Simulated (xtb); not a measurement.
**C2H6OSSi− (SMILES C[C]([O-])S[SiH3]) at GFN0-xTB**

What is the vertical doublet–quartet gap of C2H6OSSi− at GFN0-xTB? 

The calculation is run with xtb 6.7.1.

2 further runs of the same task are left out: 2 set aside as unsound or not needed.

## (1) The structure to begin with

C2H6OSSi− has 11 atoms, charge -1, and is taken as a doublet. As SMILES, `C[C]([O-])S[SiH3]`. The coordinates come from a GFN2-xTB relaxation. This is one conformer, not always the lowest.

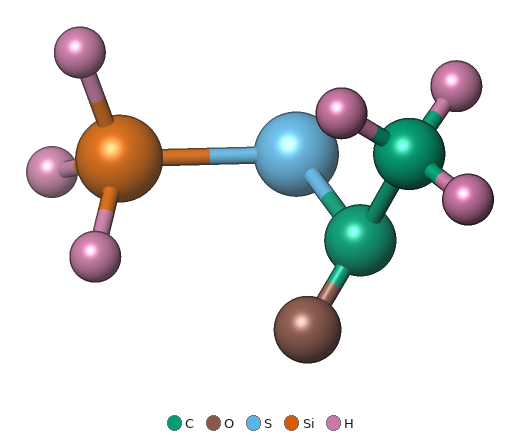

Viewed from a chosen angle; carbon teal, oxygen brown, sulfur blue, silicon orange, hydrogen pink.

## (2) Energy and gradient at GFN0-xTB

File xcontrol:

```
$chrg -1
$spin 1
$end
```

File in.coord:

```
$coord angs
     0.1576100     0.9366600    -1.6532000  C
    -0.6526200    -0.2122100    -1.0813700  C
    -0.3145700    -1.4086900    -1.2090000  O
    -1.3096000     0.3347100     0.6525800  S
     0.0170100    -0.6423400     1.9421300  Si
     0.2742800     0.7776300    -2.7273400  H
     1.1606200     1.0001200    -1.2102100  H
    -0.3583400     1.8796500    -1.4780800  H
    -0.6923500    -1.1358600     3.1269000  H
     1.0999000     0.2455000     2.3960100  H
     0.6180600    -1.7751600     1.2415900  H
$end
```

On the command line:

```sh
$ xtb in.coord --json --grad --gfn 0 --input xcontrol | tee in.out
```

The program printed:

```text
* xtb version 6.7.1
[...]
          :  # basis functions                  44          :
[...]
          :  # electrons                        31          :
[...]
 Zeroth order Hamiltonian       ...        0 min,  0.000 sec ( 10.485%)
[...]
         ::                     SUMMARY                     ::
         :::::::::::::::::::::::::::::::::::::::::::::::::::::
         :: total energy             -17.396979727618 Eh    ::
         :: gradient norm              0.028366677961 Eh/a0 ::
         :: HOMO-LUMO gap              1.801085493713 eV    ::
         ::.................................................::
         :: H0 energy                -16.299825357002 Eh    ::
         :: repulsion energy           0.141129772144 Eh    ::
         :: electrostat energy        -1.221673500100 Eh    ::
         :: -> Gsolv                   0.000000000000 Eh    ::
         ::    -> Gsasa                0.000000000000 Eh    ::
         ::    -> Gshift               0.000000000000 Eh    ::
         :: dispersion energy         -0.003722386309 Eh    ::
         :: short-range corr.         -0.012888256351 Eh    ::
         :: add. restraining           0.000000000000 Eh    ::
         :: total charge              -1.000000000000 e     ::
         :::::::::::::::::::::::::::::::::::::::::::::::::::::
[...]
        16        1.0000           -0.3092556              -8.4153 (HOMO)
        17                         -0.2430669              -6.6142 (LUMO)
[...]
     #   Z          covCN         q      C6AA      α(0)
     1   6 C        3.772    -0.378    32.040     8.163
     2   6 C        2.781     0.341    22.420     7.731
     3   8 O        0.860    -0.697    28.533     7.168
     4  16 S        1.857    -0.315   151.973    20.785
     5  14 Si       3.632     0.476   138.637    21.799
     6   1 H        0.924     0.044     2.391     2.418
     7   1 H        0.923     0.056     2.245     2.343
     8   1 H        0.925     0.026     2.646     2.544
     9   1 H        0.917    -0.216    12.107     5.442
    10   1 H        0.916    -0.207    11.372     5.274
    11   1 H        0.919    -0.130     6.761     4.067
[...]
     #   Z sym  total        # sym  WBO       # sym  WBO       # sym  WBO
 ---------------------------------------------------------------------------
     1   6 C    3.979 --     2 C    0.993     8 H    0.979     6 H    0.971
                             7 H    0.962
     2   6 C    3.506 --     3 O    1.573     1 C    0.993     4 S    0.829
     3   8 O    1.840 --     2 C    1.573     4 S    0.130
     4  16 S    2.221 --     5 Si   1.185     2 C    0.829     3 O    0.130
     5  14 Si   4.005 --     4 S    1.185    10 H    0.887     9 H    0.887
                            11 H    0.887
     6   1 H    0.994 --     1 C    0.971
     7   1 H    0.983 --     1 C    0.962
     8   1 H    0.990 --     1 C    0.979
     9   1 H    0.907 --     5 Si   0.887
    10   1 H    0.907 --     5 Si   0.887
    11   1 H    0.915 --     5 Si   0.887
[...]
          | TOTAL ENERGY              -17.396979727618 Eh   |
          | GRADIENT NORM               0.028366677961 Eh/α |
          | HOMO-LUMO GAP               1.801085493713 eV   |
           -------------------------------------------------
[...]
```

Standard error:

```text
normal termination of xtb
```

Wall time 0.038 s (1 thread of Intel Xeon Platinum 8559C (Emerald Rapids), shared host).

## (3) The quartet at the same level

File xcontrol:

```
$chrg -1
$spin 3
$end
```

File coord:

```
$coord
      0.297839734502      1.770030871892     -3.124095229231  c
     -1.233273063453     -0.401018780907     -2.043493139387  c
     -0.594451147024     -2.662038294499     -2.284678884673  o
     -2.474785332810      0.632510231173      1.233197474408  s
      0.032144241380     -1.213846678892      3.670093798419  si
      0.518314081462      1.469507726293     -5.153925648737  h
      2.193253934763      1.889952891761     -2.286965453283  h
     -0.677164459498      3.552023710153     -2.793166390287  h
     -1.308351882385     -2.146464315917      5.908984619092  h
      2.078509764476      0.463927763596      4.527802691865  h
      1.167964128586     -3.354566227391      2.346265059074  h
$end
```

On the command line:

```sh
$ xtb coord --json --gfn 0 --input xcontrol --grad > out.txt
```

The program printed:

```text
* xtb version 6.7.1
[...]
          :  # basis functions                  44          :
[...]
          :  # electrons                        31          :
[...]
 Zeroth order Hamiltonian       ...        0 min,  0.000 sec ( 10.459%)
[...]
         ::                     SUMMARY                     ::
         :::::::::::::::::::::::::::::::::::::::::::::::::::::
         :: total energy             -17.231486437811 Eh    ::
         :: gradient norm              0.063941051464 Eh/a0 ::
         :: HOMO-LUMO gap              0.569753934369 eV    ::
         ::.................................................::
         :: H0 energy                -16.134332067191 Eh    ::
         :: repulsion energy           0.141129772140 Eh    ::
         :: electrostat energy        -1.221673500100 Eh    ::
         :: -> Gsolv                   0.000000000000 Eh    ::
         ::    -> Gsasa                0.000000000000 Eh    ::
         ::    -> Gshift               0.000000000000 Eh    ::
         :: dispersion energy         -0.003722386309 Eh    ::
         :: short-range corr.         -0.012888256351 Eh    ::
         :: add. restraining           0.000000000000 Eh    ::
         :: total charge              -1.000000000000 e     ::
         :::::::::::::::::::::::::::::::::::::::::::::::::::::
[...]
        17        1.0000           -0.2430669              -6.6142 (HOMO)
        18        0.0000           -0.2221288              -6.0444 (LUMO)
[...]
     #   Z          covCN         q      C6AA      α(0)
     1   6 c        3.772    -0.378    32.040     8.163
     2   6 c        2.781     0.341    22.420     7.731
     3   8 o        0.860    -0.697    28.533     7.168
     4  16 s        1.857    -0.315   151.973    20.785
     5  14 si       3.632     0.476   138.637    21.799
     6   1 h        0.924     0.044     2.391     2.418
     7   1 h        0.923     0.056     2.245     2.343
     8   1 h        0.925     0.026     2.646     2.544
     9   1 h        0.917    -0.216    12.107     5.442
    10   1 h        0.916    -0.207    11.372     5.274
    11   1 h        0.919    -0.130     6.761     4.067
[...]
     #   Z sym  total        # sym  WBO       # sym  WBO       # sym  WBO
 ---------------------------------------------------------------------------
     1   6 c    3.964 --     8 h    0.977     6 h    0.970     7 h    0.959
                             2 c    0.932
     2   6 c    3.479 --     3 o    1.611     1 c    0.932     4 s    0.694
                             5 si   0.209
     3   8 o    2.000 --     2 c    1.611     4 s    0.202
     4  16 s    2.364 --     5 si   1.385     2 c    0.694     3 o    0.202
     5  14 si   4.302 --     4 s    1.385    10 h    0.885    11 h    0.873
                             9 h    0.870     2 c    0.209
     6   1 h    0.995 --     1 c    0.970
     7   1 h    0.982 --     1 c    0.959
     8   1 h    0.993 --     1 c    0.977
     9   1 h    0.902 --     5 si   0.870
    10   1 h    0.907 --     5 si   0.885
[...]
          | TOTAL ENERGY              -17.231486437811 Eh   |
          | GRADIENT NORM               0.063941051464 Eh/α |
          | HOMO-LUMO GAP               0.569753934369 eV   |
           -------------------------------------------------
[...]
```

Standard error:

```text
normal termination of xtb
```

It took 0.038 s on 1 thread of Intel Xeon Platinum 8559C (Emerald Rapids), shared host.

## (4) Results

At GFN0-xTB:

```
                                        quantity         value
                           doublet: total energy  -17.39698 Eh
            doublet: HOMO energy (partly filled)      -8.42 eV
                            doublet: LUMO energy      -6.61 eV
                      doublet: dispersion energy  -9.77 kJ/mol
               doublet: largest force on an atom    0.859 eV/Å
         doublet: mean polarisability (D4 model)    87.7 bohr³
                           quartet: total energy  -17.23149 Eh
            quartet: HOMO energy (partly filled)      -6.61 eV
                            quartet: LUMO energy      -6.04 eV
                      quartet: dispersion energy  -9.77 kJ/mol
               quartet: largest force on an atom    2.008 eV/Å
         quartet: mean polarisability (D4 model)    87.7 bohr³
vertical energy of the quartet above the doublet      4.503 eV
```

In words: The method runs without spin polarisation, so open shells lack the exchange term that lowers high spin: such gaps come out too high and can have the wrong sign. The largest force (doublet) is 0.86 eV/Å: the shape isn't a stationary point for this species at this level. At this shape the quartet lies 4.50 eV (104 kcal/mol) above the doublet. For an anion a state so high probably lies above electron detachment.
